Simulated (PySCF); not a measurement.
# RhN4H12 (+2): ligand-field states

Aim: compute the ligand-field states of RhN4H12 (+2).

Programs: PySCF 2.14.0, with routines of our own; each step states its level. All values are computed. Atoms count from 0.

## 1. The starting structure

17 atoms, charge 2, states of the metal's open shell are computed; geometry from: model start, shaken.

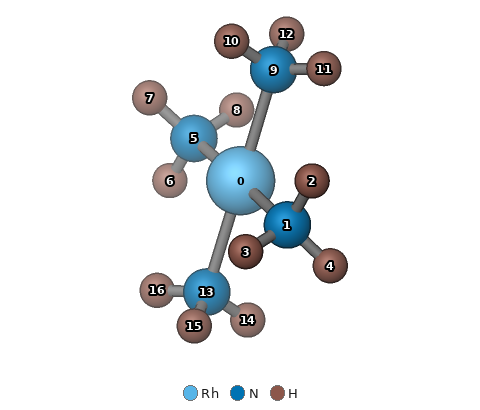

The starting geometry (rhodium blue, nitrogen blue, hydrogen brown); sticks join atoms by distance alone.

## 2. Optimising the geometry at PBE0-D3(BJ)/def2-SVP

What the job is given:

```
{"job": {"xc": "PBE0", "basis": "def2-SVP", "d3": "d3bj", "grid": 1, "maxiter": 45, "solvent": "water", "kind": "geom"}, "charge": 2, "metal": "Rh", "open_shell": "d7"}
Rh     0.000020     0.004480    -0.004110
N      2.036640    -0.006820    -0.014870
H      2.441240     0.962460    -0.007380
H      2.431030    -0.463830     0.821460
H      2.441920    -0.485140    -0.816540
N     -2.039570    -0.020160    -0.006860
H     -2.468860    -0.961700    -0.027630
H     -2.443860     0.452170     0.820170
H     -2.437990     0.468380    -0.853860
N     -0.008080     2.049270     0.001700
H     -0.022950     2.433170     0.927680
H      0.803970     2.456250    -0.483290
H     -0.816590     2.453600    -0.479930
N     -0.001680    -2.048340     0.000960
H     -0.018380    -2.439190    -0.921970
H      0.792900    -2.427450     0.472970
H     -0.825730    -2.410330     0.482610
```

Started as:

```
$ OMP_NUM_THREADS=1 python lf_run.py task.json out
```

The driver reads the jobs from task.json and runs them one after another.

What it wrote:

```text
step   0  E = -336.19027925  max force = 0.025939
step   1  E = -336.19470792  max force = 0.003788
step   2  E = -336.19408928  max force = 0.007881
step   3  E = -336.19517219  max force = 0.001828
step   4  E = -336.19532952  max force = 0.000563
step   5  E = -336.19534097  max force = 0.000350
optimisation converged
```

It took 2.7 min on 1 thread of Arm Neoverse V2, shared host; peak memory 1.4 GiB.

Relaxation path: (the energy doesn't fall at every step)

| step | energy from step 0 (eV) | largest force component (eV/Å) |
| --- | --- | --- |
| 0 | 0.0000 | 1.3338 |
| 1 | -0.1205 | 0.1948 |
| 2 | -0.1037 | 0.4053 |
| 3 | -0.1331 | 0.0940 |
| 4 | -0.1374 | 0.0290 |
| 5 | -0.1377 | 0.0180 |

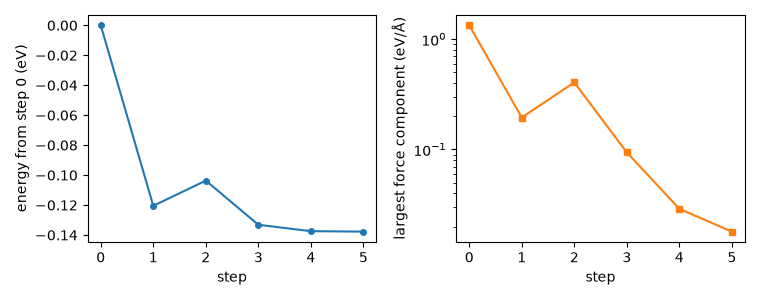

Energy and force, step by step.

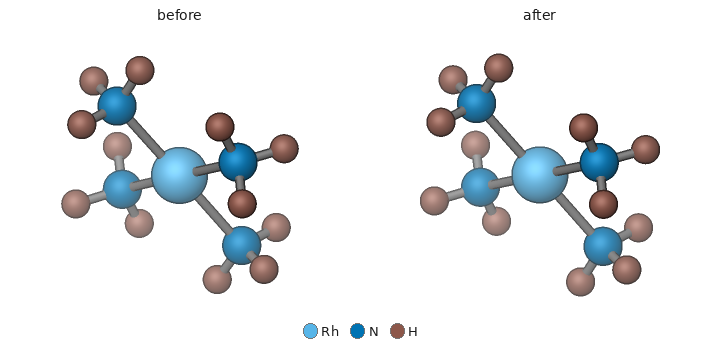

The geometry before (left) and after (right).

Distances of close pairs at the start and the end, largest changes first:

| bond | before (Å) | after (Å) | change (Å) |
| --- | --- | --- | --- |
| Rh0–N1 | 2.037 | 2.080 | +0.043 |
| Rh0–N5 | 2.040 | 2.080 | +0.040 |
| Rh0–N9 | 2.045 | 2.080 | +0.035 |
| N5–H8 | 1.056 | 1.024 | -0.032 |
| N1–H2 | 1.050 | 1.022 | -0.028 |
| Rh0–N13 | 2.053 | 2.080 | +0.027 |
| N13–H15 | 0.999 | 1.023 | +0.024 |
| N13–H14 | 1.002 | 1.023 | +0.021 |

Where it ended (Å):

| atom | x (Å) | y (Å) | z (Å) |
| --- | --- | --- | --- |
| Rh0 | -0.00733 | 0.00069 | -0.00620 |
| N1 | 2.07209 | -0.01828 | 0.00593 |
| H2 | 2.50219 | 0.90924 | -0.00483 |
| H3 | 2.44872 | -0.48769 | 0.83378 |
| H4 | 2.46151 | -0.51639 | -0.79875 |
| N5 | -2.08683 | 0.01960 | -0.01837 |
| H6 | -2.51860 | -0.90710 | -0.02483 |
| H7 | -2.47565 | 0.50373 | 0.79521 |
| H8 | -2.46305 | 0.50531 | -0.83707 |
| N9 | -0.03012 | 2.08022 | -0.02664 |
| H10 | -0.03295 | 2.47438 | 0.91799 |
| H11 | 0.77520 | 2.49575 | -0.50075 |
| H12 | -0.85404 | 2.46684 | -0.49322 |
| N13 | 0.01401 | -2.07867 | 0.01711 |
| H14 | 0.00666 | -2.47573 | -0.92620 |
| H15 | 0.84081 | -2.46592 | 0.47785 |
| H16 | -0.78859 | -2.48913 | 0.50010 |

| at the end point | value |
| --- | --- |
| point group (found at 0.08 Å tolerance) | Ci |
| rotational constants (GHz, main isotopes) | 3.098, 2.982, 1.570 |
| ⟨S²⟩ | 0.752 |

## 3. Ligand-field states: state-averaged CASSCF in water

What the job is given:

```
{"job": {"kind": "lf", "basis": {"metal": "x2c-TZVPall", "ligand": "x2c-SVPall"}, "nevpt": true, "solvent": "water"}, "charge": 2, "metal": "Rh", "open_shell": "d7"}
Rh     0.000000     0.000000     0.000000
N      2.079481    -0.020565    -0.000000
H      2.511122     0.906204     0.005068
H      2.460247    -0.506988     0.816057
H      2.463569    -0.503474    -0.816442
N     -2.079481     0.020565     0.000000
H     -2.511122    -0.906204    -0.005068
H     -2.463569     0.503474     0.816442
H     -2.460247     0.506988    -0.816057
N     -0.020566     2.079574    -0.000000
H     -0.012575     2.465287     0.948030
H      0.780957     2.496976    -0.478812
H     -0.848270     2.471935    -0.454830
N      0.020566    -2.079574     0.000000
H      0.012575    -2.465287    -0.948030
H      0.848270    -2.471935     0.454830
H     -0.780957    -2.496976     0.478812
```

Method: state-averaged CASSCF of the metal d shell, SC-NEVPT2 on the averaged canonical orbitals, state-interaction spin-orbit coupling.

What it wrote:

```text
basis functions 179, electrons 83, active (7e, 5o)
stage 1: DIIS on the effective Fock matrix, level shift 0.30
cycle   1  E = -5004.1195014837  dE = -5.004e+03  max|g| = 1.558e+00
cycle   2  E = -5005.1944562885  dE = -1.075e+00  max|g| = 1.027e+00
cycle   3  E = -5005.0673153570  dE =  1.271e-01  max|g| = 6.367e-01
cycle   4  E = -5005.6362529062  dE = -5.689e-01  max|g| = 1.389e-01
cycle   5  E = -5005.6877204427  dE = -5.147e-02  max|g| = 2.091e-02
cycle   6  E = -5005.6894050785  dE = -1.685e-03  max|g| = 8.311e-03
cycle   7  E = -5005.6895826203  dE = -1.775e-04  max|g| = 5.133e-03
cycle   8  E = -5005.6896752265  dE = -9.261e-05  max|g| = 3.041e-03
cycle   9  E = -5005.6896879768  dE = -1.275e-05  max|g| = 1.851e-03
cycle  10  E = -5005.6896936144  dE = -5.638e-06  max|g| = 9.835e-04
cycle  11  E = -5005.6896955615  dE = -1.947e-06  max|g| = 5.051e-04
cycle  12  E = -5005.6896960161  dE = -4.546e-07  max|g| = 2.799e-04
cycle  13  E = -5005.6896961714  dE = -1.553e-07  max|g| = 1.573e-04
cycle  14  E = -5005.6896962142  dE = -4.285e-08  max|g| = 9.236e-05
cycle  15  E = -5005.6896962274  dE = -1.314e-08  max|g| = 5.805e-05
cycle  16  E = -5005.6896962316  dE = -4.251e-09  max|g| = 3.667e-05
cycle  17  E = -5005.6896962332  dE = -1.590e-09  max|g| = 2.263e-05
cycle  18  E = -5005.6896962339  dE = -6.548e-10  max|g| = 1.335e-05
cycle  19  E = -5005.6896962341  dE = -2.137e-10  max|g| = 7.207e-06
converged average energy = -5005.6896962341

 mult deg   label        CASSCF/cm-1   NEVPT2/cm-1
   2   1   2Ag                 0.0           0.0
   2   1   2Ag              4704.0        4575.9
   2   1   2Ag              4858.0        4786.6
   2   1   2Ag             12667.9       11268.2
   4   1   4Ag             16514.0       23719.8
   4   1   4Ag             16785.3       24086.7
   4   1   4Ag             17064.2       24439.4
   4   1   4Ag             18710.1       26072.4
   4   1   4Ag             24926.2       30853.0
   4   1   4Ag             24994.2       30944.6
   2   1   2Ag             27468.8       33262.2
   2   1   2Ag             30705.1       35302.7
   2   1   2Ag             30215.4       35576.5
   2   1   2Ag             30471.9       35854.6
   2   1   2Ag             31817.5       36878.3
   2   1   2Ag             33580.6       38911.3
   2   1   2Ag             33773.1       39148.0
   2   1   2Ag             34735.3       39208.7
   2   1   2Ag             34824.9       40413.4
   2   1   2Ag             36941.3       41465.7
   2   1   2Ag             37149.9       41746.1
   2   1   2Ag             37233.3       42248.1
   2   1   2Ag             38546.0       43061.2
   2   1   2Ag             39917.1       43474.6
   2   1   2Ag             40018.7       43613.1
   2   1   2Ag             54798.1       58877.9
   4   1   4Ag             49089.3       60750.2
   4   1   4Ag             50933.6       61471.2
   4   1   4Ag             51156.9       61720.8
   4   1   4Ag             60293.1       69736.0
   2   1   2Ag             61015.9       71164.0
   2   1   2Ag             62975.1       72600.6
   2   1   2Ag             62831.5       72937.6
   2   1   2Ag             63076.6       73244.3
   2   1   2Ag             63604.4       73432.6
   2   1   2Ag             63869.9       73730.3
   2   1   2Ag             65112.9       75135.0
   2   1   2Ag             65671.3       75447.5
   2   1   2Ag             67913.9       76207.0
   2   1   2Ag             69433.8       77850.3
   2   1   2Ag             69615.7       78030.6
   2   1   2Ag             71784.0       80392.4
   2   1   2Ag             75099.6       82759.1
   2   1   2Ag             75167.3       82816.5
   2   1   2Ag             76057.2       83550.2
   2   1   2Ag             79951.4       85859.6
   2   1   2Ag             87590.9       92954.2
   2   1   2Ag             90822.8       95577.6
   2   1   2Ag             90906.6       95631.6
   2   1   2Ag             93989.7       98451.4

spin-orbit levels / cm-1
      0.00  x2  2Ag 0.94 2Ag 0.03
   4261.15  x2  2Ag 0.54 2Ag 0.44
   6072.21  x2  2Ag 0.52 2Ag 0.41 2Ag 0.06
  11766.19  x2  2Ag 0.98
  22868.78  x2  4Ag 0.50 4Ag 0.30 4Ag 0.17
  23233.74  x2  4Ag 0.47 4Ag 0.25 4Ag 0.19
  24129.86  x2  4Ag 0.51 4Ag 0.25 4Ag 0.13
  24388.76  x2  4Ag 0.64 4Ag 0.15 4Ag 0.12
  25202.62  x2  4Ag 0.42 4Ag 0.31 4Ag 0.21
  25534.75  x2  4Ag 0.38 4Ag 0.30 4Ag 0.16
  26901.39  x2  4Ag 0.74 4Ag 0.10 4Ag 0.09
  27276.13  x2  4Ag 0.73 4Ag 0.15 4Ag 0.08
  30650.72  x2  4Ag 0.47 4Ag 0.37 2Ag 0.08
  31337.13  x2  4Ag 0.58 4Ag 0.40
  31392.82  x2  4Ag 0.78 4Ag 0.20
  31479.58  x2  4Ag 0.92 4Ag 0.06
  33417.74  x2  2Ag 0.74 2Ag 0.08 2Ag 0.07
  35517.03  x2  2Ag 0.41 2Ag 0.27 2Ag 0.13
  35867.99  x2  2Ag 0.45 2Ag 0.15 2Ag 0.15
  36905.87  x2  2Ag 0.37 2Ag 0.27 2Ag 0.24
  37696.52  x2  2Ag 0.83 2Ag 0.07 2Ag 0.06
  38715.80  x2  2Ag 0.42 2Ag 0.31 2Ag 0.19
  39613.26  x2  2Ag 0.48 2Ag 0.46
  40457.45  x2  2Ag 0.44 2Ag 0.32 2Ag 0.17
  41115.62  x2  2Ag 0.90 2Ag 0.03
  42050.16  x2  2Ag 0.74 2Ag 0.11 2Ag 0.04
  42342.52  x2  2Ag 0.71 2Ag 0.13 2Ag 0.09
  42780.30  x2  2Ag 0.78 2Ag 0.08 2Ag 0.06
  43628.54  x2  2Ag 0.70 2Ag 0.12 2Ag 0.08
  43917.76  x2  2Ag 0.52 2Ag 0.39 2Ag 0.05
```

It took 16 s on 1 thread of Arm Neoverse V2, shared host; peak memory 0.77 GiB.

Warnings kept with the result: strongly covalent, metal-shell active space is small for this complex.

In short:

| quantity | value |
| --- | --- |
| spin-orbit constant ζ | 1171 cm⁻¹ |

Powder susceptibility:

| T (K) | χT (cm³ K/mol) | μ(eff) |
| --- | --- | --- |
| 2 | 0.666 | 2.31 |
| 5 | 0.667 | 2.31 |
| 10 | 0.668 | 2.31 |
| 20 | 0.670 | 2.32 |
| 30 | 0.673 | 2.32 |
| 50 | 0.677 | 2.33 |
| 75 | 0.683 | 2.34 |
| 100 | 0.688 | 2.35 |
| 150 | 0.699 | 2.37 |
| 200 | 0.710 | 2.38 |
| 250 | 0.722 | 2.40 |
| 300 | 0.733 | 2.42 |

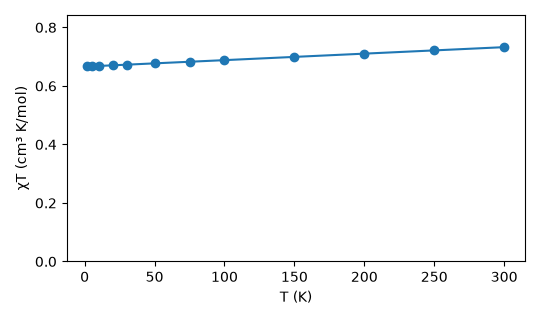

χT against temperature.

The fields below are evaluated on a grid from the run's orbitals.

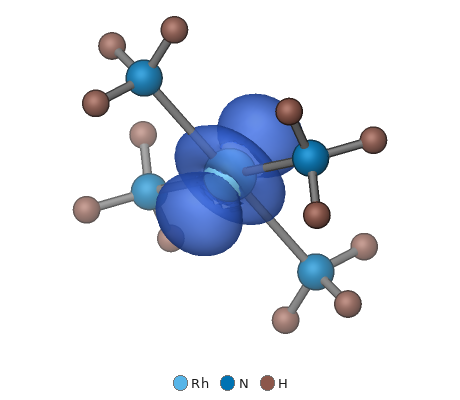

Spin density at ±0.05 e/Å³ (alpha excess blue, beta excess red).

In these pictures sticks join atoms by distance alone, so bonds to metals can be missing or extra.

## 4. Ligand-field states: state-averaged CASSCF (basis x2c-TZVPall) in water

The job, as its differences from that of step 3:

```diff
@@ -1,2 +1,2 @@
-{"job": {"kind": "lf", "basis": {"metal": "x2c-TZVPall", "ligand": "x2c-SVPall"}, "nevpt": true, "solvent": "water"}, "charge": 2, "metal": "Rh", "open_shell": "d7"}
+{"job": {"kind": "lf", "basis": "x2c-TZVPall", "nevpt": true, "solvent": "water"}, "charge": 2, "metal": "Rh", "open_shell": "d7"}
 Rh     0.000000     0.000000     0.000000
```

Level: state-averaged CASSCF of the metal d shell, SC-NEVPT2 on the averaged canonical orbitals, state-interaction spin-orbit coupling.

What it wrote:

```text
basis functions 259, electrons 83, active (7e, 5o)
stage 1: DIIS on the effective Fock matrix, level shift 0.30
cycle   1  E = -5004.3581800142  dE = -5.004e+03  max|g| = 1.565e+00
cycle   2  E = -5005.4386911317  dE = -1.081e+00  max|g| = 8.547e-01
cycle   3  E = -5005.3361115299  dE =  1.026e-01  max|g| = 5.911e-01
cycle   4  E = -5005.8937201375  dE = -5.576e-01  max|g| = 1.390e-01
cycle   5  E = -5005.9461758026  dE = -5.246e-02  max|g| = 2.148e-02
cycle   6  E = -5005.9476782449  dE = -1.502e-03  max|g| = 7.294e-03
cycle   7  E = -5005.9478478988  dE = -1.697e-04  max|g| = 5.375e-03
cycle   8  E = -5005.9479363816  dE = -8.848e-05  max|g| = 3.004e-03
cycle   9  E = -5005.9479522571  dE = -1.588e-05  max|g| = 1.891e-03
cycle  10  E = -5005.9479590511  dE = -6.794e-06  max|g| = 1.035e-03
cycle  11  E = -5005.9479608123  dE = -1.761e-06  max|g| = 4.877e-04
cycle  12  E = -5005.9479612833  dE = -4.710e-07  max|g| = 2.798e-04
cycle  13  E = -5005.9479614436  dE = -1.604e-07  max|g| = 1.494e-04
cycle  14  E = -5005.9479614851  dE = -4.146e-08  max|g| = 8.103e-05
cycle  15  E = -5005.9479614976  dE = -1.245e-08  max|g| = 4.789e-05
cycle  16  E = -5005.9479615019  dE = -4.310e-09  max|g| = 2.578e-05
cycle  17  E = -5005.9479615030  dE = -1.131e-09  max|g| = 1.636e-05
cycle  18  E = -5005.9479615034  dE = -3.711e-10  max|g| = 9.684e-06
converged average energy = -5005.9479615034

 mult deg   label        CASSCF/cm-1   NEVPT2/cm-1
   2   1   2Ag                 0.0           0.0
   2   1   2Ag              4559.2        4436.6
   2   1   2Ag              4715.9        4640.6
   2   1   2Ag             12311.5       10911.8
   4   1   4Ag             16146.0       23055.0
   4   1   4Ag             16466.4       23458.6
   4   1   4Ag             16752.5       23796.5
   4   1   4Ag             18381.0       25397.6
   4   1   4Ag             24505.0       30070.6
   4   1   4Ag             24585.7       30163.4
   2   1   2Ag             27073.7       32542.8
   2   1   2Ag             30307.1       34523.3
   2   1   2Ag             29826.2       34829.9
   2   1   2Ag             30070.8       35094.8
   2   1   2Ag             31695.2       36258.6
   2   1   2Ag             33347.3       38211.6
   2   1   2Ag             34380.8       38431.5
   2   1   2Ag             33543.9       38443.1
   2   1   2Ag             34504.1       39662.8
   2   1   2Ag             36478.1       40611.4
   2   1   2Ag             36701.0       40859.9
   2   1   2Ag             36844.5       41458.3
   2   1   2Ag             38016.5       42151.6
   2   1   2Ag             39490.8       42561.9
   2   1   2Ag             39603.3       42696.8
   2   1   2Ag             54272.1       57885.5
   4   1   4Ag             48348.8       59328.7
   4   1   4Ag             50306.5       60078.7
   4   1   4Ag             50530.6       60317.4
   4   1   4Ag             59830.9       68347.9
   2   1   2Ag             60230.0       69692.1
   2   1   2Ag             62418.2       71176.0
   2   1   2Ag             62065.1       71491.6
   2   1   2Ag             62286.2       71750.6
   2   1   2Ag             62977.5       71986.6
   2   1   2Ag             63239.8       72273.8
   2   1   2Ag             64368.0       73635.5
   2   1   2Ag             64985.1       73956.6
   2   1   2Ag             67227.0       74709.4
   2   1   2Ag             68742.4       76330.7
   2   1   2Ag             68937.0       76518.2
   2   1   2Ag             71229.9       78939.5
   2   1   2Ag             74571.3       81285.6
   2   1   2Ag             74632.3       81333.4
   2   1   2Ag             75519.1       82054.0
   2   1   2Ag             79449.3       84333.0
   2   1   2Ag             86927.7       91337.6
   2   1   2Ag             90274.6       93984.0
   2   1   2Ag             90370.0       94040.4
   2   1   2Ag             93463.3       96831.1

spin-orbit levels / cm-1
      0.00  x2  2Ag 0.93 2Ag 0.03
   4123.27  x2  2Ag 0.54 2Ag 0.44
   5945.60  x2  2Ag 0.52 2Ag 0.41 2Ag 0.06
  11422.00  x2  2Ag 0.98
  22222.18  x2  4Ag 0.52 4Ag 0.29 4Ag 0.17
  22583.73  x2  4Ag 0.48 4Ag 0.24 4Ag 0.19
  23518.22  x2  4Ag 0.56 4Ag 0.22 4Ag 0.10
  23759.60  x2  4Ag 0.67 4Ag 0.14 4Ag 0.12
  24560.55  x2  4Ag 0.42 4Ag 0.31 4Ag 0.21
  24892.20  x2  4Ag 0.37 4Ag 0.33 4Ag 0.14
  26251.77  x2  4Ag 0.73 4Ag 0.11 4Ag 0.10
  26619.27  x2  4Ag 0.72 4Ag 0.15 4Ag 0.09
  29862.53  x2  4Ag 0.47 4Ag 0.37 2Ag 0.07
  30572.99  x2  4Ag 0.71 4Ag 0.27
  30619.54  x2  4Ag 0.56 4Ag 0.42
  30720.44  x2  4Ag 0.82 4Ag 0.16
  32693.55  x2  2Ag 0.74 2Ag 0.08 2Ag 0.07
  34786.35  x2  2Ag 0.42 2Ag 0.28 2Ag 0.12
  35128.66  x2  2Ag 0.48 2Ag 0.15 2Ag 0.14
  36159.71  x2  2Ag 0.38 2Ag 0.25 2Ag 0.24
  37059.59  x2  2Ag 0.84 2Ag 0.07 2Ag 0.06
  37974.82  x2  2Ag 0.45 2Ag 0.29 2Ag 0.18
  38921.16  x2  2Ag 0.49 2Ag 0.46
  39732.83  x2  2Ag 0.41 2Ag 0.34 2Ag 0.18
  40368.36  x2  2Ag 0.90 2Ag 0.03
  41225.38  x2  2Ag 0.75 2Ag 0.09 2Ag 0.05
  41490.22  x2  2Ag 0.75 2Ag 0.09 2Ag 0.08
  41963.35  x2  2Ag 0.81 2Ag 0.05 2Ag 0.05
  42720.25  x2  2Ag 0.70 2Ag 0.11 2Ag 0.09
  43031.33  x2  2Ag 0.51 2Ag 0.38 2Ag 0.06
```

It took 28 s on 1 thread of Arm Neoverse V2, shared host; peak memory 1 GiB.

Warnings kept with the result: strongly covalent, metal-shell active space is small for this complex.

In short:

| quantity | value |
| --- | --- |
| spin-orbit constant ζ | 1170 cm⁻¹ |

Powder susceptibility:

| T (K) | χT (cm³ K/mol) | μ(eff) |
| --- | --- | --- |
| 2 | 0.672 | 2.32 |
| 20 | 0.676 | 2.33 |
| 100 | 0.694 | 2.36 |
| 300 | 0.740 | 2.43 |

(Part 1 of 2 ends here.)
